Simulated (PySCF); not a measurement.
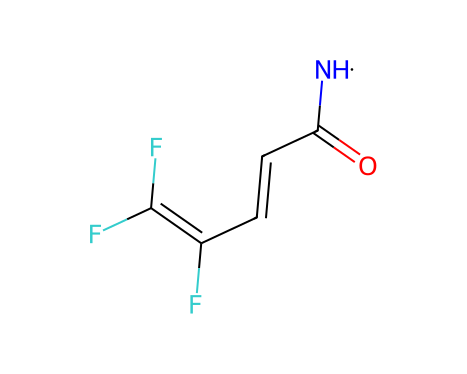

The species is neutral and a spin doublet. The computed structure is the end point of a GFN2-xTB optimisation. No frequency run is at hand to confirm it as a minimum. Properties computed with UKS B3LYP, pcH-1 on C F H N O, non-relativistic (PySCF 2.14.0).

Computed properties:

The species is C5H3F3NO (`[NH]C(=O)/C=C/C(F)=C(F)F`).
- ⟨S²⟩ of the determinant: 0.756
- isotropic g value: 2.01033

Run time: the PySCF run behind this (13 atoms in its input) took 97 s of wall time on one thread of Arm Neoverse V1, with a peak memory of 1 GiB. The host was shared, so the time is rough.
